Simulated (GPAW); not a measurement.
# Eigenchannels: Ti chain with one C atom in line

The transmission of a Ti chain with one C atom in line is taken apart here into eigenchannels, independent ways through the junction (PBE in GPAW, DZP basis). They are numbered by size at each energy, so that one number can stand for different waves at different energies. At some energies further channels pass something, which are left out here. Both spins are treated alike.

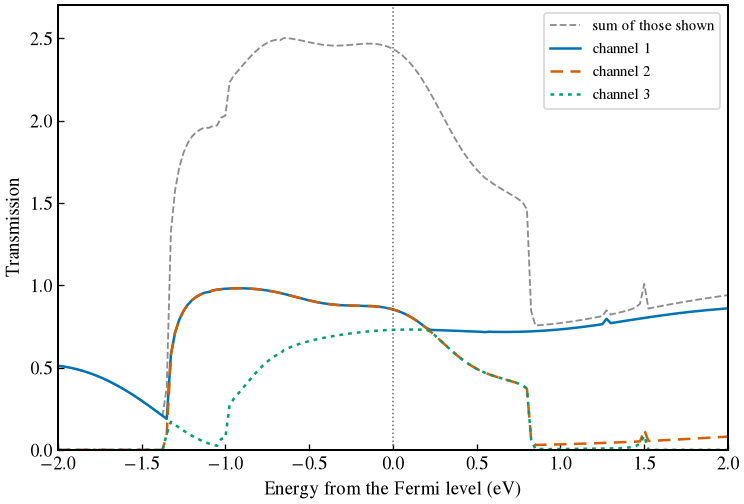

At the Fermi level channel 1, channel 2 and channel 3 pass 0.85, 0.85 and 0.73 of an electron wave for each spin. The leads are straight, evenly spaced chains, which a free chain of such atoms needn't be.

Unless a measurement is named, the values are calculated.

The run (GPAW, transmission, PBE, LCAO, Ti16C, 17 atoms, k-mesh 1×1×2, basis dzp, transverse mesh 1×1) took 4.6 min on 1 thread of Arm Neoverse V1, shared host.
